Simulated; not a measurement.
# W: boundaries ranked by energy

Which of these boundaries of W costs least, and does the order hold when functional or mesh changes?

Calculated with an electronic-structure code: Kohn-Sham DFT, PBE, PAW (set soft_2), plane waves; cutoff 420 eV, fermi-dirac smearing of 0.1 eV. Each cell was relaxed with PBE at fixed cell edges, then solved at the other levels. Its free energy less that of as many atoms of bulk W (16.155 Å³ an atom, mesh 17×17×17) is divided by the area of its two boundaries. Cutoffs: 420 eV for PBE and PBEsol; 500 eV for r2SCAN.

Sigma9 (221)[1-10] symmetric tilt boundary in W, as built: Two grains of W, one the mirror image of the other in the boundary plane, two boundaries a cell; of 4 trial joints (lateral shifts, openings, close atoms taken out) the lowest after a short relaxation with the MACE-MP-0b2 potential was kept (shift [0.5, 0.0] of the surface cell, opening 0.97 Å, one of each pair under 1.93 Å removed), then its atoms and the cell's length along the normal were relaxed with that potential. Lattice constants are starting values near those of PBE.

Sigma9 (114)[1-10] symmetric tilt boundary in W, as built: Two grains of W, one the mirror image of the other in the boundary plane, two boundaries a cell; of 6 trial joints (lateral shifts, openings, close atoms taken out) the lowest after a short relaxation with the MACE-MP-0b2 potential was kept (shift [0, 0] of the surface cell, opening 0.00 Å, one of each pair under 1.66 Å removed), then its atoms and the cell's length along the normal were relaxed with that potential. Lattice constants are starting values near those of PBE.

**Cells**

| cell | atoms | area (Å²) | k-mesh | gain on relaxing (J/m²) |
| --- | --- | --- | --- | --- |
| Sigma3 (112)[1-10] symmetric tilt boundary in W | 64 | 49.70 | 7×4×2 (relaxed on 4×3×1) | 0.088 |
| Sigma13 (510)[001] symmetric tilt boundary in W | 64 | 51.73 | 6×4×2 (relaxed on 4×3×1) | 0.410 |
| Sigma11 (113)[1-10] symmetric tilt boundary in W | 88 | 67.29 | 5×5×2 (relaxed on 4×3×1) | 1.108 |
| Sigma9 (114)[1-10] symmetric tilt boundary in W | 52 | 43.04 | 4×8×2 (relaxed on 3×5×1) | 0.367 |
| Sigma17 (530)[001] symmetric tilt boundary in W | 76 | 59.15 | 6×4×2 (relaxed on 4×3×1) | 1.002 |
| Sigma5 (210)[001] symmetric tilt boundary in W | 56 | 45.37 | 5×6×2 (relaxed on 3×4×1) | 0.933 |
| Sigma19 (331)[1-10] symmetric tilt boundary in W | 56 | 44.22 | 8×8×2 (relaxed on 5×5×1) | 0.951 |
| Sigma9 (221)[1-10] symmetric tilt boundary in W | 40 | 30.43 | 8×8×2 (relaxed on 6×6×1) | 1.175 |

**Boundary energy**

In J/m²:

| cell | PBE | PBE, denser mesh | r2SCAN | PBEsol |
| --- | --- | --- | --- | --- |
| Sigma3 (112)[1-10] symmetric tilt boundary in W | 0.722 | 0.723 | 0.853 | 0.784 |
| Sigma13 (510)[001] symmetric tilt boundary in W | 2.305 | 2.302 | 2.636 | 2.581 |
| Sigma11 (113)[1-10] symmetric tilt boundary in W | 2.388 | 2.389 | 2.711 | 2.650 |
| Sigma9 (114)[1-10] symmetric tilt boundary in W | 2.423 | 2.424 | 2.749 | 2.691 |
| Sigma17 (530)[001] symmetric tilt boundary in W | 2.636 | 2.635 | 3.004 | 2.964 |
| Sigma5 (210)[001] symmetric tilt boundary in W | 2.701 | 2.699 | - | 2.860 |
| Sigma19 (331)[1-10] symmetric tilt boundary in W | 2.960 | 2.960 | 3.243 | 3.086 |
| Sigma9 (221)[1-10] symmetric tilt boundary in W | 2.962 | 2.963 | 3.234 | 3.080 |

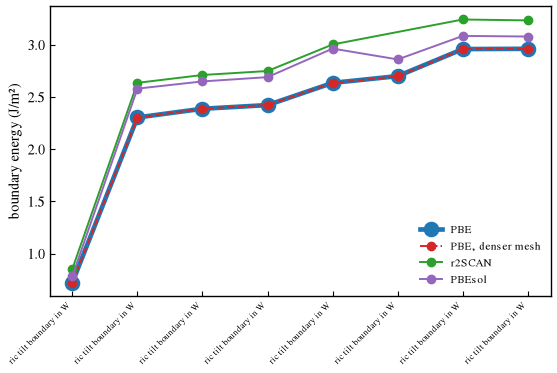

Boundary energy by cell, in the order found with PBE.

**Findings**

With PBE the lowest is Sigma3 (112)[1-10] symmetric tilt boundary in W (0.72 J/m²) and the highest Sigma9 (221)[1-10] symmetric tilt boundary in W (2.96 J/m²), a ratio of 4.10. PBE on a denser mesh shifts the values by -0.00 to +0.00 J/m² over 8 cells and reverses no pair. r2SCAN shifts the values by +0.13 to +0.37 J/m² over 7 cells and reverses no pair. PBEsol shifts the values by +0.06 to +0.33 J/m² over 8 cells and reverses 1 of the 28 pairs. A pair counts as reversed only if it differs by over 0.02 J/m² at both levels.

Limits: The lattice constant is the typed one for every functional. Cells and bulk are sampled on unlike meshes, and thin cells carry size effects; differences of a few hundredths of a J/m² aren't resolved. These are free energies under a smearing of 0.1 eV, whose entropy term isn't removed. Each joint was picked among a few trials by a machine-learned potential, which also set the length along the normal. Spin–orbit coupling is left out, which matters for the levels of the heavy elements. In some runs the program notes that positions were snapped to a detected symmetry and the atoms just miss a symmetry operation.

Wall times in the study that this comes from, which may hold more runs than are used here (W), on shared hosts:

| run | level | atoms | k-mesh | cutoff | hardware | runs | wall time |
| --- | --- | --- | --- | --- | --- | --- | --- |
| SCF | PBE | 2 to 88 | 4×3×1 to 17×17×17 | 420 eV | 1 × NVIDIA H100 80GB HBM3 with 6 threads of AMD EPYC 7R13 (Zen 3) | 28 | 1.9 to 20 s each |
| relaxation of atoms | PBE | 52 to 88 | 4×3×1 to 5×5×1 | 420 eV | 1 × NVIDIA H100 80GB HBM3 with 6 threads of AMD EPYC 7R13 (Zen 3) | 7 | 7.6 to 65 s each |
| SCF and DOS | PBE | 52 to 88 | 6×4×2 to 8×8×2 | 420 eV | 1 × NVIDIA H100 80GB HBM3 with 6 threads of AMD EPYC 7R13 (Zen 3) | 7 | 13 to 29 s each |
| SCF | r2SCAN | 2 to 88 | 6×4×2 to 17×17×17 | 500 eV | 1 × NVIDIA H100 80GB HBM3 with 6 threads of AMD EPYC 7R13 (Zen 3) | 12 | 2.1 to 26 s each |
| SCF | PBEsol | 2 to 88 | 6×4×2 to 17×17×17 | 420 eV | 1 × NVIDIA H100 80GB HBM3 with 6 threads of AMD EPYC 7R13 (Zen 3) | 14 | 1.7 to 13 s each |
| SCF | PBE | 2 to 40 | 6×6×1 to 17×17×17 | 420 eV | 1 × NVIDIA H100 80GB HBM3 with 5 threads of AMD EPYC 7R13 (Zen 3) | 4 | 1.9 to 13 s each |
| relaxation of atoms | PBE | 40 | 6×6×1 | 420 eV | 1 × NVIDIA H100 80GB HBM3 with 5 threads of AMD EPYC 7R13 (Zen 3) | 1 | 19 s |
| SCF and DOS | PBE | 40 | 8×8×2 | 420 eV | 1 × NVIDIA H100 80GB HBM3 with 5 threads of AMD EPYC 7R13 (Zen 3) | 1 | 13 s |
| SCF | r2SCAN | 2 to 40 | 8×8×2 to 17×17×17 | 500 eV | 1 × NVIDIA H100 80GB HBM3 with 5 threads of AMD EPYC 7R13 (Zen 3) | 2 | 2.2 to 11 s each |
| SCF | PBEsol | 2 to 40 | 8×8×2 to 17×17×17 | 420 eV | 1 × NVIDIA H100 80GB HBM3 with 5 threads of AMD EPYC 7R13 (Zen 3) | 2 | 2.2 to 7.9 s each |

[Hosts, paths, dates, database ids (printed as entryN), source tags and the programs' standing remarks are cut or masked in the printed files.]
